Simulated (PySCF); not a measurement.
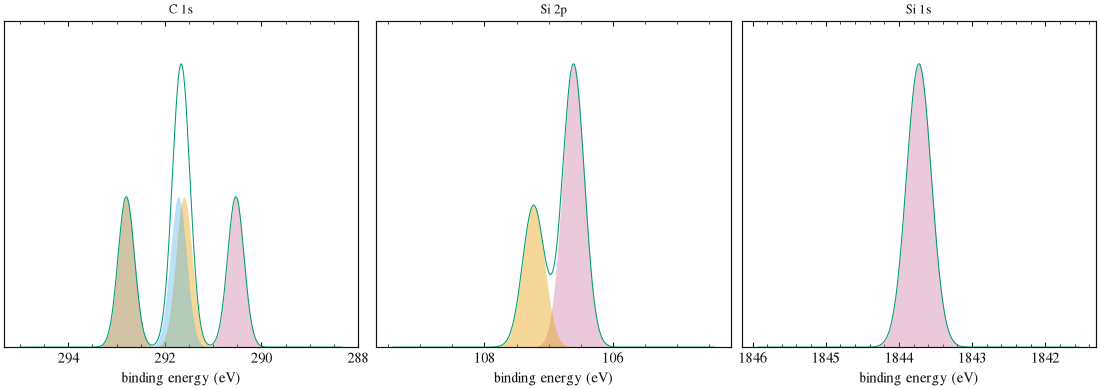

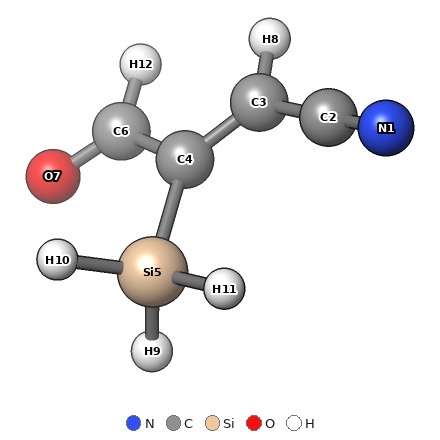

Simulated XPS of C₄H₅NOSi, SMILES N#C/C=C(\[SiH3])C=O. Vertical core-electron binding energies by ΔSCF (PBE, pcX-2 on the ionised atom, pcseg-1 elsewhere, spin-free X2C; PySCF 2.14.0, at a PBE0-D3(BJ)/def2-SVP geometry (no frequency check)), gas phase, against the vacuum level. One atom of each kind was ionised; within a panel, areas follow the number of like atoms and 2j + 1 (2p levels are split by first-order spin-orbit coupling, an approximation), each panel is scaled alone, Gaussians of 0.4 eV full width. Only the regions named are shown. Lines closer than the width merge in the curve.

Question: Assign the components.

Answer:
```csv
level,atoms,binding energy (eV)
C 1s,C6,292.8
C 1s,C2,291.7
C 1s,C3,291.6
C 1s,C4,290.5
Si 2p1/2,Si5,107.2
Si 2p3/2,Si5,106.6
Si 1s,Si5,1843.7
```

Question: How large is the chemical shift across the C 1s region?

Answer: 2.3 eV, from C4 at 290.5 eV to C6 at 292.8 eV.

Caveats: one conformer of a flexible molecule.

Timing: the PySCF run behind this (12 atoms in its input) took 44 s of wall time on one thread of Arm Neoverse V1, with a peak memory of 0.67 GiB. The host was shared with other jobs.
